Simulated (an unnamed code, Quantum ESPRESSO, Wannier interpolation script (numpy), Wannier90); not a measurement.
# Turning the moments of 2H MoI2 monolayer, part 2 of 2

The moments of 2H MoI2 monolayer are set along different axes. Does the Hall vector follow them, and does its size change?

unnamed code; PBE with U = 1 eV on Mo, plane waves, spinors with spin–orbit coupling; Wannier interpolation.

So far. Step 5 (Topological invariants): The lowest 28 bands and the next ones touch, or come too close for this mesh to tell, so no index of the whole zone is read. Step 6 (The Wannier set): The run wrote the overlaps, projections and energies for the next step.

### 7. Sums over the zone

Level of this step: Wannier interpolation of PBE+U plane-wave DFT on spinors with spin-orbit coupling, norm-conserving fully relativistic potentials; rigid bands, intrinsic parts; majority spin along the axis (Wannier interpolation script (numpy)).

The Berry curvature peaks sharply where spin–orbit coupling splits states near the Fermi energy, so the sum is repeated on finer meshes, and a temperature smooths the occupation step.

A script picks the subspace from the projections, lowers the spread by a short descent, and takes spin and orbital operators from the orthonormalised projections. Pairs of states closer than 0.02 eV are damped in the spin and orbital sums (the key broadening serves the optics alone). Meshes are rounded to multiples of the Wannier mesh, and the results are averaged over the point group, which imposes its zeros and equalities. The tops of the windows are set anew from the energies on the Wannier mesh. The cell holds 16.8 Å along the normal, vacuum included. Logs give S/cm of that cell; tables and results give the sheet's conductance, and components with a current or field along the normal have no meaning. The axis is that of the majority spin, which the programs print as a positive magnetization.

Contents of berry.in:

```
seed = w
model = projections
fermi_energy = 1.53322
temperature = 300
threads = 4
electrons = 20
moments = -0.000 0.000 1.437  -0.000 -0.000 0.024  -0.000 0.000 0.024
meshes = 48 48 1  104 104 1  156 156 1
reduce_mesh = true
outer_window = -13.5 11.06
frozen_window = -13.5 3.87
subspace_iterations = 15
spread_steps = 150
start = atomic
broadening = 0.1
plane = -0.5 -0.5 -0.0  1 0 0  0 1 0
plane_points = 61
node_window = 0.2
node_mesh = 14
tight_binding_limit = true
bands_file = bands.tsv
path = 0 0 0  0.5 0 0  0.33333333 0.33333333 0  0 0 0
check_window = 1.5
```

The run is started by

```console
$ python berry.py berry.in
```

Numbers of over 12 decimals in the logs are rounded to 6 here.

What it wrote:

```text
Wannier interpolation of Berry-phase quantities

 bands 64, functions 28, k-points 16 (4 4 1), neighbours 8
 states in the outer window: 50 to 55; frozen: 26 to 27
 subspace: Omega_I = 42.4499 A^2 after 15 iterations; least singular value of the projections 3.63e-01; spread descent 150 steps; share on the trial orbitals 0.9828
 total spread 50.7903 A^2
   n      centre (A)                     spread (A^2)
   1   -0.0002    0.0322    8.3949     4.0794
   2    0.0009    0.0904    8.3949     2.7407
   3    0.0002   -0.0022    8.3948     1.4872
   4    0.0002    0.0014    8.3942     1.8712
   5    0.0000   -0.0026    8.3950     1.5512
   6   -0.0003   -0.0078    8.3950     1.7781
[...]
sums are averaged over 12 operations of the point group (6 with time reversal)
 Fermi level of the model for 20 electrons at 300 K: 1.5342 eV (+1 meV from the typed one)

 bands on the path within 1.5 eV of the Fermi level: miss against the run's own, r.m.s. 35.4 meV, largest 126 meV (691 levels)
 model ready after 3 s

 anomalous Hall conductivity at the Fermi level (S/cm)
   mesh            T = 0: yz          zx          xy    |  T: yz          zx          xy       seconds   points summed
   48   48    1          0.0         0.0      -108.3  |         0.0         0.0      -114.8       1.0      2304
  104  104    1          0.0         0.0      -114.6  |         0.0         0.0      -135.2       0.9      2016
  156  156    1          0.0         0.0      -114.9  |         0.0         0.0      -138.4       1.8      4384
 mesh 48 48 1: spin Hall z:xy x:yz y:zx       9.2      -8.1      -2.8; orbital     121.8    -158.4     145.8; Nernst   0.000   0.000   0.458
 mesh 104 104 1: spin Hall z:xy x:yz y:zx      13.9      -8.1      -3.0; orbital     129.1    -158.4     147.5; Nernst   0.000   0.000   0.316
 mesh 156 156 1: spin Hall z:xy x:yz y:zx      13.9      -8.1      -3.0; orbital     129.1    -158.4     147.2; Nernst   0.000   0.000   0.306
 without the off-diagonal position elements, mesh 104 104 1, at T:         0.0         0.0      -133.9
 largest part removed by the averaging on the shifted mesh 48 48 1 (noise of model and mesh): ahc 0, shc 3, ohc 77

 at the Fermi level, T = 300 K: states below 20.000, density of states 1.668 /eV a cell
 anomalous Nernst conductivity yz zx xy (A/(m K)):     0.000     0.000     0.306
 plasma energies xx yy zz (eV):    1.036    1.036    0.000
 spin moment of the model (muB):    0.000    0.000    2.071
 orbital moment about the atoms (muB):   0.0000   0.0000   0.0385
 spin Hall conductivity ((hbar/e) S/cm); rows current, columns field
   x         0.0        0.0        0.0
             0.0        0.0       -8.1
             0.0        3.0        0.0
   y         0.0        0.0        8.1
             0.0        0.0        0.0
            -3.0        0.0        0.0
   z         0.0       13.9        0.0
           -13.9        0.0        0.0
             0.0        0.0        0.0
 orbital (atom-centred) Hall conductivity ((hbar/e) S/cm); rows current, columns field
   x         0.0        0.0        0.0
             0.0        0.0     -158.4
             0.0     -147.2        0.0
   y         0.0        0.0      158.4
             0.0        0.0        0.0
           147.2        0.0        0.0
   z         0.0      129.1        0.0
          -129.1        0.0        0.0
             0.0        0.0        0.0
[...]
curvature map on 61 x 61 points: largest |Omega| x y z (A^2)        1.5        0.7       51.3

 touching points of neighbouring bands within 0.2 eV: 0 found (0 s; the search isn't exhaustive)
    k (fractional)              lower band  E-EF (eV)  Chern number

 done after 9 s
```

Elapsed: 9.7 s, on 4 threads of Arm Neoverse V1, shared host; peak memory 0.13 GiB.

The model follows the run's bands within 1.5 eV of the Fermi energy to 35 meV r.m.s. and 126 meV at worst, inside the 50 and 400 meV that were set as limits.

On the meshes from coarse to fine the Hall conductance at 300 K reads -0.497, -0.586 and -0.600 e²/h. The last step changes it by about 2 %.

On the meshes from coarse to fine the spin Hall component z:xy at 300 K reads 0.040, 0.060 and 0.060 (hbar/e) e²/h. The value is small.

T = 300 K, mesh [156, 156, 1]. The anomalous Hall conductivity, xy by shift of the Fermi energy, zero at the neutral filling:

```
shift of the Fermi energy (eV)  anomalous Hall conductivity, xy (e²/h)
                         -1.50                                   0.003
                         -1.25                                   0.009
                         -1.00                                   0.064
                         -0.75                                   0.169
                         -0.50                                  -0.432
                         -0.25                                  -0.216
                          0.00                                  -0.600
                          0.25                                   -1.14
                          0.50                                  -0.608
                          0.75                                  -0.705
                          1.00                                   -0.13
                          1.25                                    1.54
                          1.50                                   0.251
```

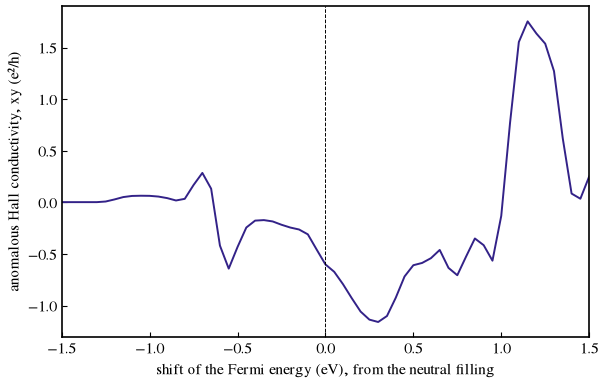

Anomalous Hall conductivity, xy, plotted against shift of the Fermi energy.

T = 300 K, mesh [156, 156, 1]. The spin Hall conductivity, z:xy by shift of the Fermi energy, zero at the neutral filling:

```
shift of the Fermi energy (eV)  spin Hall conductivity, z:xy ((hbar/e) e²/h)
                          -1.4                                         0.016
                          -1.2                                       0.00300
                          -1.0                                        -0.016
                          -0.8                                        -0.037
                          -0.6                                        0.0780
                          -0.4                                         0.003
                          -0.2                                         0.002
                           0.0                                        0.0600
                           0.2                                         0.107
                           0.4                                         0.188
                           0.6                                        0.0550
                           0.8                                         0.183
                           1.0                                         0.753
                           1.2                                         0.282
                           1.4                                        0.0900
```

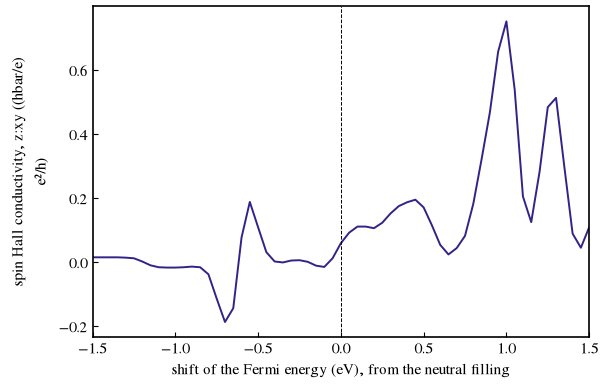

Spin Hall conductivity, z:xy, plotted against shift of the Fermi energy.

### 8. The state with spin–orbit coupling, the unnamed code

The moments are set along another axis, and the chain is run anew.

Starting order: parallel moments, majority spin along (1.00, 0.00, 0.00).

Contents of input.yaml:

```yaml
crystal:
  lattice:
    - [3.854556191, 0.0, 0.0]
    - [-1.9272780955, 3.3381435817, 0.0]
    - [0.0, 0.0, 16.79]
  atoms:
    - { symbol: Mo, position: [0.0, 0.0, 0.5], spin: 2.0, spin_axis: [1.0, 0.0, 0.0] }
    - { symbol: I, position: [0.3333333333, 0.6666666667, 0.606398599] }
    - { symbol: I, position: [0.3333333333, 0.6666666667, 0.393601401] }
kpoints:
  mp_grid: { grid: [6, 6, 1] }
  band_path:
    path:
      - [0.0, 0.0, 0.0]
      - [0.5, 0.0, 0.0]
      - [0.3333333333, 0.3333333333, 0.0]
      - [0.0, 0.0, 0.0]
    npoints: 15
scf:
  occupations: { method: fermi_dirac, width: 0.05 }
  n_extra_bands: 10
  max_iter: 120
hamiltonian:
  xc: pbe
  pseudopotentials: { kind: nc_fr }
  hubbard: { sites: [{ species: Mo, l: d, u_eff: 1.0 }] }
magnetization:
  noncollinear: true
  spin_orbit: true
basis:
  ecutwfc: 870.0
output:
  write_bands: true
  eigenvalues: true
checkpoint:
  write: ck
```

The run is started by

```console
$ dft run input.yaml --threads 4 --pin off --max-ram 10240MiB --backend cpu --events-out ev --progress --plain --runs-dir out
```

What it wrote:

```text
[...]
Crystal: 3 atoms, lattice volume = 216.038 Å³
Basis set: ecut = 870 eV, 12669 PW (Γ)
Bands: 38, of which v1, the nominal top of the filled ones, is band 28 counted from 1 (27 counted from 0)
Symmetry: 2 space group operations + 2 with time reversal
[...]
k-points: 13 of 36 (time reversal used)
[...]
k-point 0: bands = [... 24 lower, -0.2884, 1.0110, 1.5058, 1.5064, 1.6461, 1.6497, 2.4417, 2.4434, ... 6 higher]
  k-point 1: bands = [... 24 lower, -0.5221, 0.9541, 1.1354, 1.2193, 1.5633, 2.0090, 2.3956, 2.6246, ... 6 higher]
  k-point 2: bands = [... 24 lower, -0.8393, 0.6937, 0.8390, 1.0073, 2.0988, 2.4909, 2.6586, 2.8812, ... 6 higher]
  k-point 12: bands = [... 24 lower, -0.6365, 0.6988, 1.0528, 1.1337, 2.1448, 2.5624, 2.7264, 2.9579, ... 6 higher]
Occupation matrices written to <dir>
[key lines of the parts left out:]
SCF converged after 16 iterations
Magnetization: |M| = 2.1027 μB,  M = (+2.1027, -0.0000, -0.0000) μB
Free energy (F): -2614.800196 eV
Fermi energy:    1.562343 eV
```

Run time: 95 s. Hardware: 4 threads; peak memory 2.8 GiB; 6.3 min of CPU time.

Read from the output:

```yaml
fermi_energy: 1.562 eV
magnetization: 2.103 μB
```

The run ends ferromagnetic, in the typed pattern.

### 9. Overlaps and projections

The Wannier step is made anew for this run.

Trial orbitals: Mo 5s, Mo 4d, I 5s and I 5p (28 spinor functions). The windows are counted from the Fermi energy of the run before: outer to 10.0 eV above it, frozen to 2.1 eV.

input.yaml, the sections that differ from step 8:

```yaml
kpoints:
  mp_grid: { grid: [6, 6, 1] }
checkpoint:
  read: ck
  post_process_only: true
output:
  wannier:
    kmesh: [4, 4, 1]
    projections:
      - { species: Mo, l: s, shell: 5 }
      - { species: Mo, l: d, shell: 4 }
      - { species: I, l: s, shell: 5 }
      - { species: I, l: p, shell: 5 }
    seedname: w
    disentanglement:
      window: [-13.5, 11.56]
      frozen_window: [-13.5, 3.62]
      conv_tol: 1.0e-07
      mix: 0.5
    minimise: true
    conv_tol: 1.0e-05
    max_iter: 1500
    write_tb: true
    ahc: { kmesh: [16, 16, 1], sigma_tolerance_s_per_cm: 25.0 }
# crystal, scf, hamiltonian, magnetization, basis: as in step 8
```

What it wrote:

```text
[...]
Crystal: 3 atoms, lattice volume = 216.038 Å³
Basis set: ecut = 870 eV, 12669 PW (Γ)
Bands: 38, of which v1, the nominal top of the filled ones, is band 28 counted from 1 (27 counted from 0)
Symmetry: 2 space group operations + 2 with time reversal
[...]
k-points: 13 of 36 (time reversal used)
Projection manifold: j_resolved (fully-relativistic pseudo-atomic orbitals)
[...]
WARN: <dir> 52 periodic images of 52 elements of H(R) lie 4.88e-4 to 1.95e-3 Å beyond their element's nearest image, near the 9.77e-4 Å window within which an element is shared among its images; whether they share it moves the interpolated H(k) by 2.0e-2 eV (Frobenius norm, root mean square over the Brillouin zone); at the model's own mesh points H(k) does not change
WARN: <dir> no σ is stated at 1 of the 1 levels, the first of them 1.562343 eV: `reason` in the file says why, and [fermi.scan] is what the scan of the model gave there
[key lines of the parts left out:]
Magnetization: |M| = 2.1027 μB,  M = (+2.1027, +0.0000, +0.0000) μB
Free energy (F): -2614.800196 eV
Fermi energy:    1.562343 eV
```

Run time: 2.6 min. Hardware: 4 threads; peak memory 2.7 GiB.

Numbers from this step:

```yaml
gauge_invariant_spread: 39.25 Å²
total_spread: 46.44 Å²
line_searches_of_the_spread: 76
subspace_iterations: 775
```

The run warns that some states missed the solver's threshold; the test on the path below shows whether that reached the model.

### 10. Sums over the zone

The script again builds its own model from the overlaps and sums it.

Contents of berry.in:

```
seed = w
model = projections
fermi_energy = 1.56234
temperature = 300
threads = 4
electrons = 20
moments = 1.434 0.000 -0.000  0.026 -0.000 -0.000  0.026 0.000 -0.000
meshes = 48 48 1  104 104 1  156 156 1
reduce_mesh = true
outer_window = -13.5 11.07
frozen_window = -13.5 3.87
subspace_iterations = 15
spread_steps = 150
start = atomic
broadening = 0.05
plane = -0.5 -0.5 -0.0  1 0 0  0 1 0
plane_points = 61
node_window = 0.2
node_mesh = 14
tight_binding_limit = true
bands_file = bands.tsv
path = 0 0 0  0.5 0 0  0.33333333 0.33333333 0  0 0 0
check_window = 1.5
```

The run is started by

```console
$ python berry.py berry.in
```

What it wrote:

```text
Wannier interpolation of Berry-phase quantities

 bands 64, functions 28, k-points 16 (4 4 1), neighbours 8
 states in the outer window: 50 to 55; frozen: 26 to 27
 subspace: Omega_I = 42.4435 A^2 after 15 iterations; least singular value of the projections 3.64e-01; spread descent 150 steps; share on the trial orbitals 0.9828
 total spread 50.6641 A^2
   n      centre (A)                     spread (A^2)
   1    0.0000    0.0711    8.3950     3.0673
   2    0.0000    0.0711    8.3950     3.0673
   3    0.0000   -0.0006    8.3950     1.7542
   4    0.0000   -0.0006    8.3950     1.7542
   5    0.0000   -0.0051    8.3950     1.6650
   6    0.0000   -0.0051    8.3950     1.6650
[...]
sums are averaged over 4 operations of the point group (2 with time reversal)
 Fermi level of the model for 20 electrons at 300 K: 1.5691 eV (+7 meV from the typed one)

 bands on the path within 1.5 eV of the Fermi level: miss against the run's own, r.m.s. 36.8 meV, largest 152 meV (698 levels)
 model ready after 3 s

 anomalous Hall conductivity at the Fermi level (S/cm)
   mesh            T = 0: yz          zx          xy    |  T: yz          zx          xy       seconds   points summed
   48   48    1         -0.5         0.0         0.0  |        -0.5         0.0         0.0       1.0      2304
  104  104    1         -0.6         0.0         0.0  |        -0.5         0.0         0.0       1.2      2928
  156  156    1         -0.6         0.0         0.0  |        -0.5         0.0         0.0       2.6      6400
 mesh 48 48 1: spin Hall z:xy x:yz y:zx       9.9      -1.7      -8.6; orbital     154.0    -185.5     160.5; Nernst  -0.005   0.000   0.000
 mesh 104 104 1: spin Hall z:xy x:yz y:zx       9.8      -1.7      -8.6; orbital     153.7    -185.5     160.3; Nernst  -0.005   0.000   0.000
 mesh 156 156 1: spin Hall z:xy x:yz y:zx       9.9      -1.7      -8.6; orbital     154.2    -185.5     160.7; Nernst  -0.005   0.000   0.000
 without the off-diagonal position elements, mesh 104 104 1, at T:        -0.6         0.0         0.0
 largest part removed by the averaging on the shifted mesh 48 48 1 (noise of model and mesh): ahc 0, shc 0, ohc 1

 at the Fermi level, T = 300 K: states below 20.000, density of states 1.168 /eV a cell
 anomalous Nernst conductivity yz zx xy (A/(m K)):    -0.005     0.000     0.000
 plasma energies xx yy zz (eV):    0.847    0.828    0.000
 spin moment of the model (muB):    2.058    0.000    0.000
 orbital moment about the atoms (muB):  -0.0486   0.0000   0.0000
 spin Hall conductivity ((hbar/e) S/cm); rows current, columns field
   x         0.0        0.0        0.0
             0.0        0.0       -1.7
             0.0        2.5        0.0
   y         0.0        0.0        6.8
             0.0        0.0        0.0
            -8.6        0.0        0.0
   z         0.0        9.9        0.0
            -8.7        0.0        0.0
             0.0        0.0        0.0
 orbital (atom-centred) Hall conductivity ((hbar/e) S/cm); rows current, columns field
   x         0.0        0.0        0.0
             0.0        0.0     -185.5
             0.0     -143.6        0.0
   y         0.0        0.0      191.9
             0.0        0.0        0.0
           160.7        0.0        0.0
   z         0.0      154.2        0.0
          -137.2        0.0        0.0
             0.0        0.0        0.0
 Berry curvature dipole D_ab:   0.0000   0.0000   0.0023   0.0000   0.0000   0.0000   0.0000   0.0000   0.0000

[...]
curvature map on 61 x 61 points: largest |Omega| x y z (A^2)        0.3        0.2        7.3

 touching points of neighbouring bands within 0.2 eV: 1 found (0 s; the search isn't exhaustive)
    k (fractional)              lower band  E-EF (eV)  Chern number
   0.0000   0.0079   0.0000       19      -0.064 line or unresolved

 done after 11 s
```

Run time: 11 s. Hardware: 4 threads; peak memory 0.14 GiB.

The model follows the run's bands within 1.5 eV of the Fermi energy to 37 meV r.m.s. and 152 meV at worst, inside the 50 and 400 meV that were set as limits.

The magnetic point group allows no Hall current in the plane, so the Hall and Nernst sums vanish at every filling.

### 11. The runs together

```
                          run  Hall conductance, xy (e²/h)  miss along the path near the Fermi energy, r.m.s. (eV)  core-minutes
spin along (0.00, 0.00, 1.00)                         -0.6                                                  0.0354             -
spin along (1.00, 0.00, 0.00)                            0                                                  0.0368            18
```

### 12. What came out

```yaml
hall_conductance_xy_spin_along_0p00_0p00_1p00: -0.6 e²/h
hall_conductance_xy_spin_along_1p00_0p00_0p00: 0 e²/h
```

What this shows: The sheet's Hall conductance is -0.6 e²/h with the spin along the normal and 0 e²/h with it in the plane, where the symmetry of this direction forbids it at every filling. Some of the Wannier steps also ran the program's own minimisation, which isn't used in the sums. The free energy is lowest for spin along (0.00, 0.00, 1.00), by 5.1 meV a cell; on these meshes that difference is a rough guide at best. Only the intrinsic part is computed; wherever there are carriers, scattering adds side-jump and skew parts of either sign. The typed magnetic state was kept; it was not shown to be the lowest, and a real sample may order otherwise.

[Logs and program files are shortened in this print: banners, set-up blocks, solver, clock and traceback lines can be left out without a mark of their own.]

[Logs are printed without paths, hosts, clocks, repeated set-up lines and the standing remarks that a program may print on its own settings, such as how far it seeks lower states.]

[Hosts, paths, dates, database ids (printed as entryN), source tags and the programs' standing remarks are cut or masked in the printed files.]

[Where a cell is said to come from a database of computed structures, the database is the Materials Project.]

[Lattice constants of own cells that a recipe calls measured were typed without a cited source.]

[This study's Quantum ESPRESSO runs used version 7.5.]
